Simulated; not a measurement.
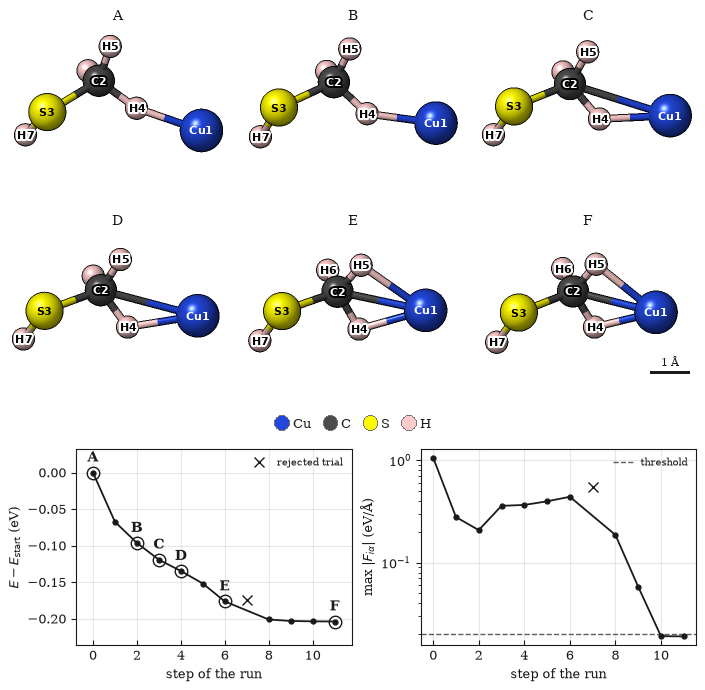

Frames of a relaxation of CH$_{4}$CuS (charge +1), marked on the history of the run. A ball-and-stick model, seen face on.

The run prepares the start of a later molecular dynamics calculation, from a guessed geometry.

Method: RKS revPBE-D4/def2-SVP. (no spin polarisation; force threshold 0.02 eV/Å; at most 40 steps)

Describe the path.

Answer. The atom that moves furthest after the best rigid fit is Cu1 (0.80 Å). Largest moves by element: Cu 0.80 Å, H 0.65 Å, C 0.20 Å, S 0.13 Å. Among the contacts that change: Cu1–H5 3.280 → 2.014 Å, Cu1–C2 2.952 → 2.234 Å, C2–H4 1.211 → 1.161 Å, C2–H5 1.087 → 1.128 Å. New bonds form, among them: Cu1–H5 (3.28 → 2.01 Å). Bond angles that change, for instance: Cu1–H4–C2 162.7° → 95.9°, H4–C2–H5 107.1° → 117.0°, H5–C2–H6 110.6° → 105.3°. Among other motions, torsion angles change about C2–S3 by about 30°. After 10 accepted moves (11 points after the start) the energy has fallen by 0.204 eV. Largest force component: 1.1 eV/Å at the start, 0.019 eV/Å at the end. The line search rejected the trial step at point 7 of the run, counted from 0. From step 0 to 2: Cu1 moves most (0.20 Å), energy −0.096 eV. From step 2 to 3: Cu1 moves most (0.19 Å), energy −0.023 eV. From step 3 to 4: Cu1 moves most (0.15 Å), energy −0.016 eV. From step 4 to 6: Cu1 moves most (0.37 Å), energy −0.042 eV. From step 6 to 11: Cu1 moves most (0.15 Å), energy −0.027 eV.

```json
{"step": "0", "E − E(0), eV": "0.0000", "largest force component, eV/Å": "1.0610", "note": ""}
{"step": "1", "E − E(0), eV": "-0.0673", "largest force component, eV/Å": "0.2789", "note": ""}
{"step": "2", "E − E(0), eV": "-0.0963", "largest force component, eV/Å": "0.2078", "note": ""}
{"step": "3", "E − E(0), eV": "-0.1192", "largest force component, eV/Å": "0.3589", "note": ""}
{"step": "4", "E − E(0), eV": "-0.1347", "largest force component, eV/Å": "0.3662", "note": ""}
{"step": "5", "E − E(0), eV": "-0.1519", "largest force component, eV/Å": "0.3971", "note": ""}
{"step": "6", "E − E(0), eV": "-0.1763", "largest force component, eV/Å": "0.4402", "note": ""}
{"step": "7", "E − E(0), eV": "-0.1737", "largest force component, eV/Å": "0.5455", "note": "rejected"}
{"step": "8", "E − E(0), eV": "-0.2011", "largest force component, eV/Å": "0.1866", "note": ""}
{"step": "9", "E − E(0), eV": "-0.2031", "largest force component, eV/Å": "0.0582", "note": ""}
{"step": "10", "E − E(0), eV": "-0.2036", "largest force component, eV/Å": "0.0191", "note": ""}
{"step": "11", "E − E(0), eV": "-0.2038", "largest force component, eV/Å": "0.0190", "note": ""}
```

The revPBE-D4/def2-SVP relaxation behind this (7 atoms in its input) took 21 s on one thread of Arm Neoverse V2, with a peak memory of 0.12 GiB. The command was `dft run input.yaml --threads 1 --pin off --max-ram 2048MiB --backend cpu --events-out ev --progress --plain --runs-dir out`. The host was shared, and the program was a development build.
